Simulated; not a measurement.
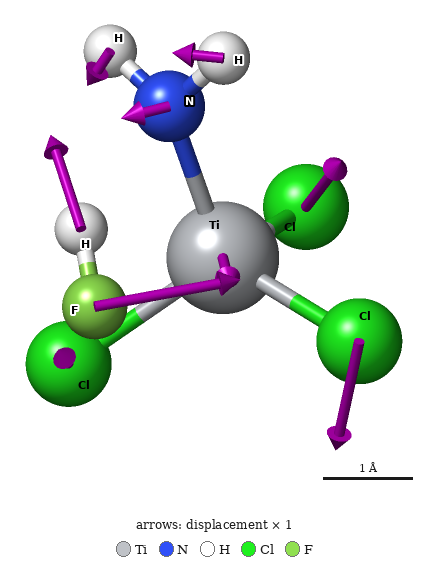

A relaxation of TiNH3Cl3F. The starting structure is drawn; purple arrows show the displacements, at their true length. The two geometries are superimposed by the best rigid fit.

Style: ball-and-stick. Shown from a free direction.

The run was meant to prepare an end point of a later path (reaction) calculation, from a guessed geometry; whether the relaxed structure still is that end point isn't judged here.

Computed with an electronic-structure code, RKS PBE-D4/def2-SVP.

The input:
```yaml
crystal:
  periodic: [false, false, false]
  atoms:
    - { symbol: Ti, position_ang: [-0.016699, 0.104041, 0.076636] }
    - { symbol: "N", position_ang: [-0.015354, 0.079871, 2.076584] }
    - { symbol: H, position_ang: [-0.894476, 0.030924, 2.607823] }
    - { symbol: H, position_ang: [0.705276, 0.570043, 2.624034] }
    - { symbol: Cl, position_ang: [2.002319, 0.405345, -0.678848] }
    - { symbol: Cl, position_ang: [-1.182424, 1.86505, -0.493707] }
    - { symbol: Cl, position_ang: [-1.147798, -1.606632, -0.675665] }
    - { symbol: F, position_ang: [1.454573, -2.330893, 1.111486] }
    - { symbol: H, position_ang: [0.949883, -1.931649, 1.788257] }
basis:
  gaussian: { orbitals: def2-SVP }
hamiltonian:
  xc: pbe
  dispersion: d4
relax:
  f_tol: 0.03
  max_steps: 50
```

Command:
```bash
dft run input.yaml --threads 4 --pin off --max-ram 5120MiB --backend cpu --events-out ev --progress --plain --runs-dir out
```

What happened in the run?

Answer. F8 moves most after the best rigid fit: 1.69 Å. By element the largest moves are F 1.69 Å, Cl 1.59 Å, H 1.33 Å, Ti 0.69 Å, N 0.57 Å. Among the contacts that change: F8–H9 0.934 → 2.800 Å, Ti1–F8 3.027 → 1.752 Å, N2–H9 2.250 → 1.029 Å, Ti1–N2 2.000 → 2.305 Å. New bonds form, among them: N2–H9 (2.25 → 1.03 Å), Ti1–F8 (3.03 → 1.75 Å). Bonds break, among them: F8–H9 (0.93 → 2.80 Å). Among the angles between lasting bonds that change: N2–Ti1–Cl5 110.4° → 179.6°, N2–Ti1–Cl7 109.6° → 81.5°, N2–Ti1–Cl6 105.7° → 81.5°. The energy falls by 184.9 kJ/mol in 27 accepted moves (30 points after the start). Largest force component: 1.9 eV/Å at the start, 0.011 eV/Å at the end. The line search rejected the trial steps at points 12, 16, 20 of the run, counted from 0. The forces were under the threshold at step 17 (counted from 0), but the run went on from there.

Limits of the set-up: the start holds two separate molecules, 2.2 Å apart at their closest, whose relative position is a soft coordinate.

Run time: the PBE-D4/def2-SVP relaxation behind this (9 atoms in its input) took 55 s of wall time on 4 threads of Arm Neoverse V2, with a peak memory of 0.22 GiB. The host was shared, so the time is rough. The program was a development build.
